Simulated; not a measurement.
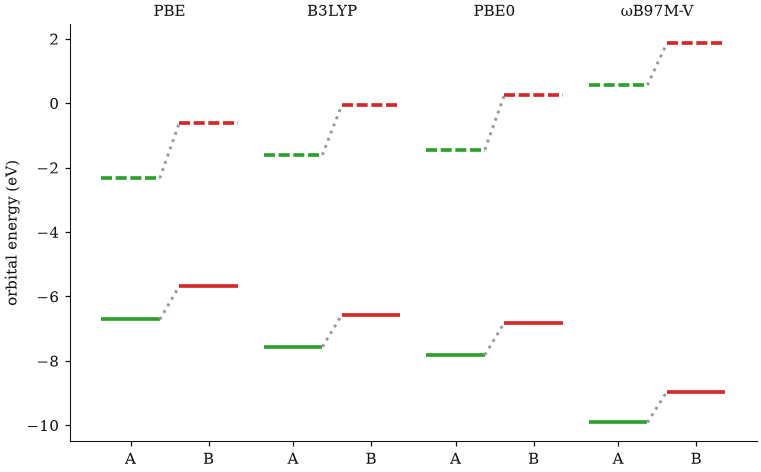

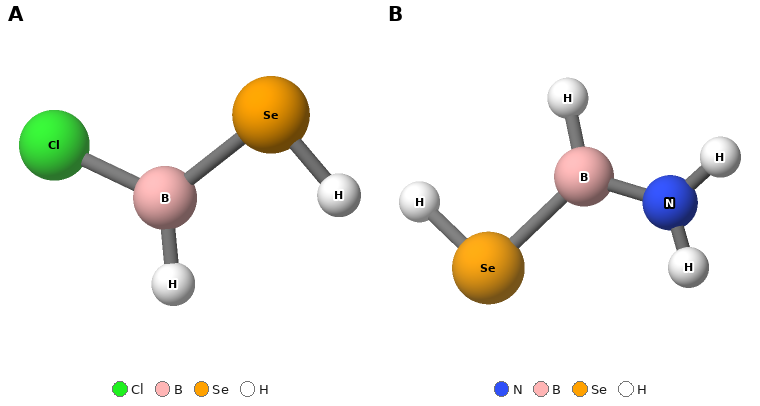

One change: A, BH₂SeCl (SMILES ClB[SeH]), becomes B, BNH₄Se (SMILES NB[SeH]). Cl on B is replaced by NH₂. HOMO (solid) and LUMO (dashed) computed in def2-TZVPP at PBE0-D4/def2-TZVP geometries, both minima by their frequencies, gas phase. Empty levels above zero depend strongly on the basis.

Question: What does the change do to HOMO and LUMO?

Answer: PBE: the HOMO rises by 1.03 eV, the LUMO rises by 1.72 eV, and the separation goes from 4.38 to 5.07 eV. B3LYP: the HOMO rises by 0.99 eV, the LUMO rises by 1.55 eV, and the separation goes from 5.96 to 6.52 eV. PBE0: the HOMO rises by 1.00 eV, the LUMO rises by 1.69 eV, and the separation goes from 6.37 to 7.07 eV. ωB97M-V: the HOMO rises by 0.96 eV, the LUMO rises by 1.31 eV, and the separation goes from 10.47 to 10.82 eV.

Question: Do the functionals agree on the effect?

Answer: They agree on the direction for both levels; the HOMO shift lies between 0.96 and 1.03 eV and the LUMO shift between 1.31 and 1.72 eV, while the separations themselves differ by up to 6.1 eV between functionals.
